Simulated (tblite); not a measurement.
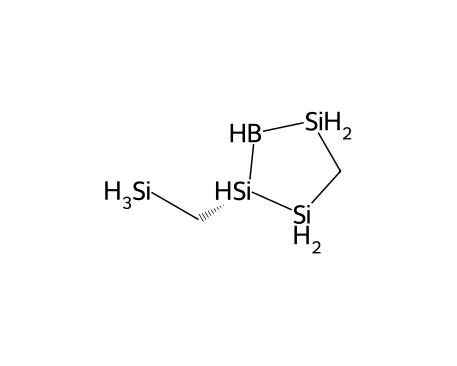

The drawing above gives the connectivity. The computed structure is the end point of a GFN2-xTB optimisation. A GFN2-xTB frequency run at this geometry shows a minimum.

Describe the 3D structure.

Formula C2H13BSi4. Its SMILES string is `[SiH3]C[Si@@H]1B[SiH2]C[SiH2]1`. Independent rings (smallest set): 1 of 5 members. Among its groups: Si–H bond, B–H bond. The point group is C1. Coordination, clear cases only: 3 Si tetrahedral; 2 C tetrahedral.

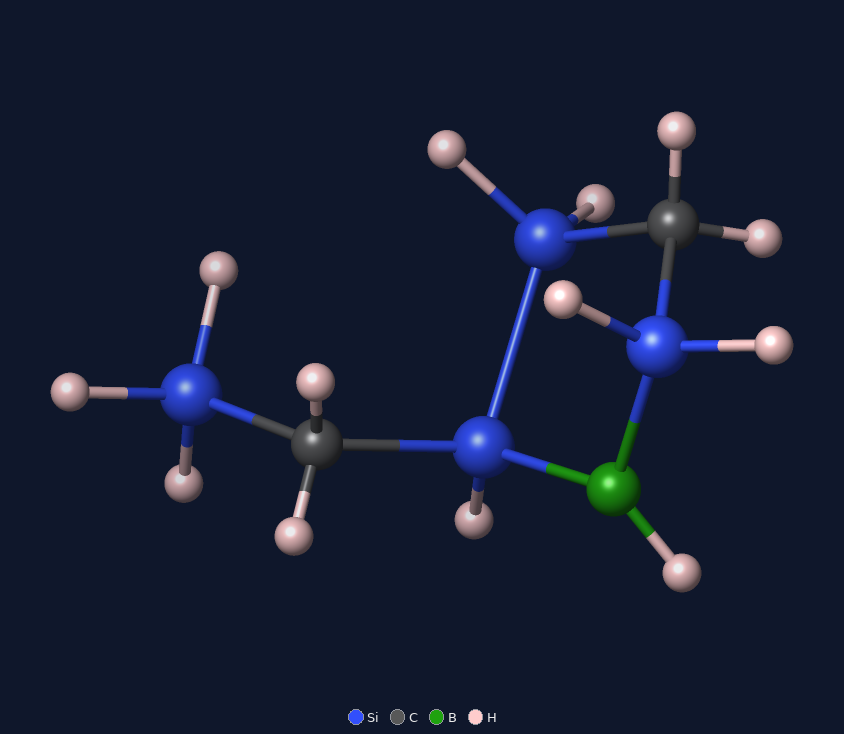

Time and hardware: the GFN2-xTB harmonic vibrations run behind this needed 4.3 s of wall time on one thread of Intel Xeon at 2.5 GHz. Shared host.
